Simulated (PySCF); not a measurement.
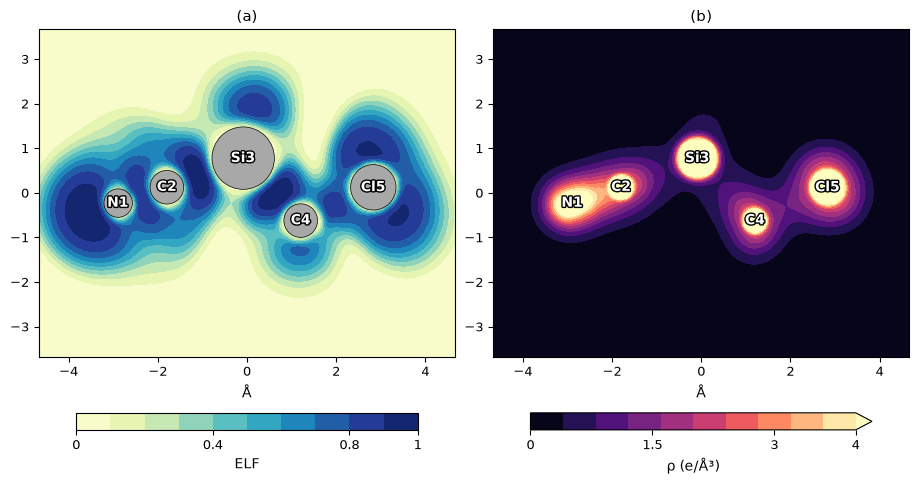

Figure. C2H3ClNSi (SMILES N#C[SiH]CCl) (doublet). (a) electron localisation function; (b) electron density on the plane of atoms C2, Si3 and C4. Grey discs cover the atomic cores in the ELF map.

Geometry: GFN2-xTB.

The calculation used UKS B3LYP, pcH-1 on C Cl H N Si, non-relativistic, mean-field spin-orbit, GIAO in PySCF.

```xyz
8

N     3.0710   -0.5474   -0.0376
C     2.0239   -0.0663   -0.0887
Si    0.3911    0.7174   -0.3665
C    -1.0406   -0.4598    0.0709
Cl   -2.5806    0.3593   -0.3548
H     0.2482    2.0866    0.0890
H    -1.0156   -1.4014   -0.4739
H    -1.0885   -0.6791    1.1372
```

Q: Read the bonding off the picture.

A: The plane passes through N, C, Si and Cl nuclei.
C–N (1.15 Å): ρ is about 3.6 e/Å³ halfway; the ELF peaks at about 0.90 between the atoms: a multiple bond.
C–Cl (1.80 Å): ρ at the midpoint is about 1.3 e/Å³; the ELF peaks at about 0.90 between the atoms; a covalent bond.
C–Si (1.83 Å): the density is about 0.93 e/Å³ at the midpoint; the ELF peaks at about 0.95 between the atoms, as expected for a covalent bond.
C–Si (1.90 Å): ρ is about 0.92 e/Å³ halfway; the ELF peaks at about 0.95 between the atoms; a shared electron pair.
The ELF also peaks beside Cl5 and N1, away from the bonds: non-bonding electrons, paired or unpaired.

Time and hardware: the PySCF run behind this (8 atoms in its input) took 60 s (wall time) on one thread of Intel Xeon at 2.5 GHz, with a peak memory of 0.65 GiB. The host was shared with other jobs, which can slow a run.
